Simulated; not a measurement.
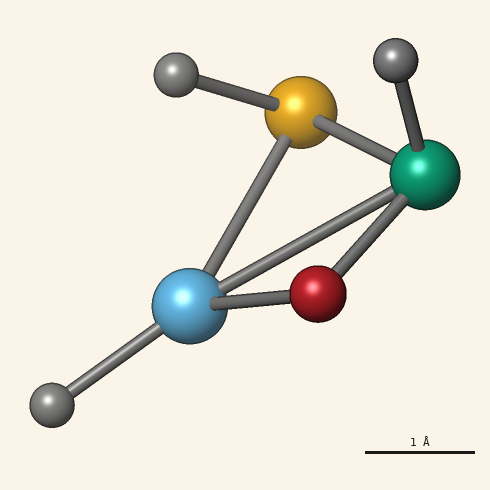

Colours: oxygen red, aluminium blue, silicon orange, sulfur teal, hydrogen grey.

The geometry was computed by an optimisation with PBE0-D4/def2-TZVP. No frequency run is at hand to confirm it as a minimum.

> Count the atoms of each element.

AlH3OSSi, 7 atoms: 1 aluminium, 3 hydrogen, 1 oxygen, 1 sulfur and 1 silicon.

> Count the bonded pairs by element.

1 Al–O, 1 Al–Si, 1 O–S, 1 Al–H, 1 S–Si, 1 Si–H, 1 Al–S, 1 S–H. Sticks follow a distance rule.

> What is the point group of this geometry?

C1.

The parts below concern this one geometry. Atoms keep their numbers from picture to picture.

## Shape

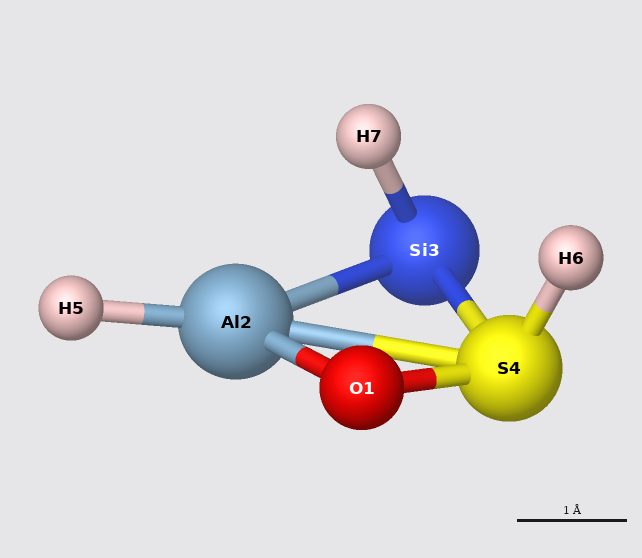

Numbered structure. No frequency run is at hand to confirm it as a minimum.

> Describe the coordination of atom 3.

Si3 has 3 neighbours (Al2 at 2.40, S4 at 2.32, H7 at 1.59 Å); the arrangement is trigonal pyramidal.

> Which bond is the longest?

Al2–S4, 2.587 Å.

> What is the dihedral angle S4–O1–Al2–Si3?

6° in size, that is syn (eclipsed).

## Electronic properties

No frequency run is at hand to confirm it as a minimum. Level of theory: RKS PBE0-D4/def2-TZVPP.

> Give the HOMO energy (Kohn–Sham orbital) at this level.

−6.21 eV.

> Give the dispersion correction at this level.

−17.7 kJ/mol.

> Estimate the HOMO–LUMO gap.

4.78 eV.

## Charges

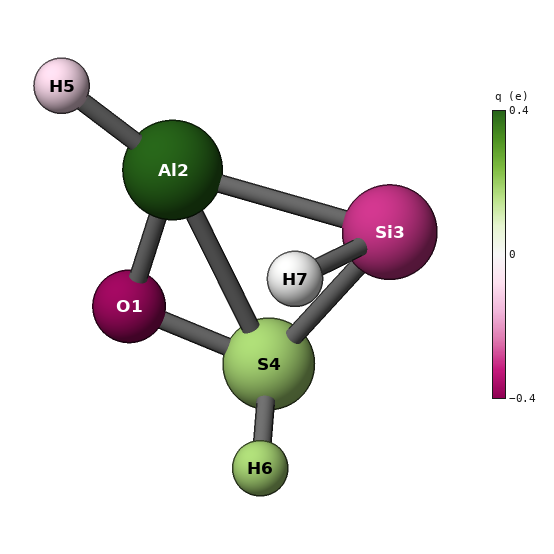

Atoms are coloured by their Mulliken charges. No frequency run is at hand to confirm it as a minimum. Properties computed with RKS PBE0-D4/def2-TZVP.

> Which atom carries the highest charge (most positive or least negative)?

Al2 (0.40 e).

> And the lowest?

O1 (−0.37 e).

Give the Mulliken charges atom by atom.

| atom | value (e) |
| --- | --- |
| O1 | −0.37 |
| Al2 | 0.40 |
| Si3 | −0.30 |
| S4 | 0.18 |
| H5 | −0.09 |
| H6 | 0.18 |
| H7 | 0.00 |

## Dipole moment

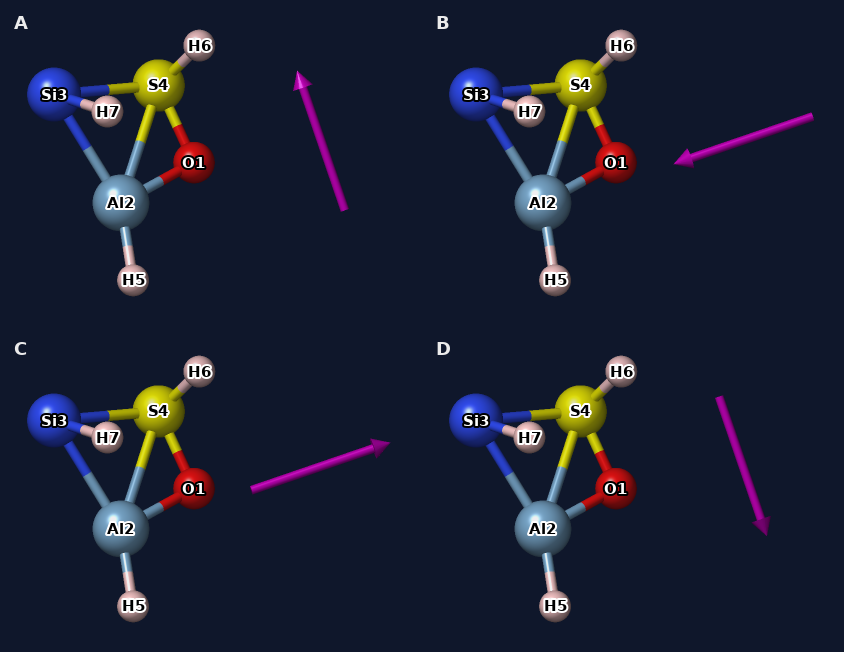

The same molecule four times, each with an arrow. No frequency run is at hand to confirm it as a minimum. Properties computed with RKS PBE0-D4/def2-TZVP.

> Which arrow points along the dipole moment, from the negative to the positive end?

C. The dipole moment is 1.13 D; it points from the side of Si3 to the side of H6 (the outermost atoms at the two ends).

Mulliken values depend strongly on the basis set and can even reverse the polarity of a bond.

Wall time of the runs with 7 atoms in the input: PBE0-D4/def2-TZVPP, 4 s; PBE0-D4/def2-TZVP, 58 s. They ran on 2 threads of Arm Neoverse V2. Launch command: `dft run in.yaml --threads 2 --pin off --events-out ev --progress --plain --max-ram 4352MiB`. This isn't a like-for-like benchmark. The hosts were shared with other jobs. The program was a development build.
